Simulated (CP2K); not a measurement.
# Phenol: O 1s absorption

Phenol (C₆H₆O) as a free molecule: its O 1s excitations, computed by linear-response time-dependent DFT in CP2K (PBE with 45 % exact exchange, aug-cc-pVDZ basis) at a relaxed geometry; the core level is corrected by the GW2X method. Each line is drawn as a Gaussian of 0.4 eV full width. The dashed line marks the ionisation threshold.

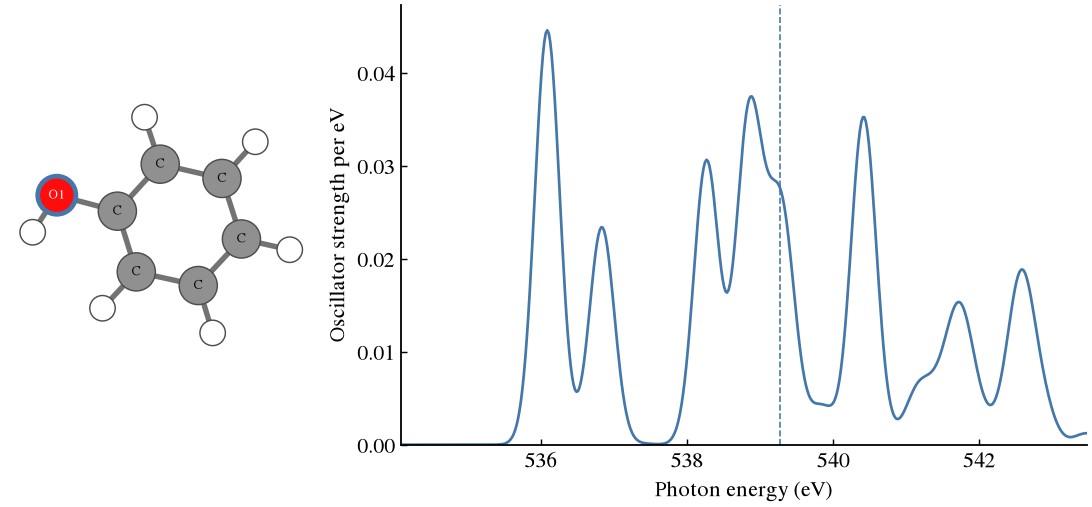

The first maximum lies at 536.1 eV, 3.2 eV below the threshold at 539.3 eV. Measured lines are widened by vibrations, which aren't included, and lines and thresholds may lie up to about 3 eV away. Lines above the threshold stand for a continuum and depend on the basis set.

Measured cost: 18 s on 4 threads of Arm Neoverse V2, shared host (CP2K, core-level spectrum, PBEh(45%), all-electron, C6H6O, 13 atoms, basis aug-cc-pVDZ).
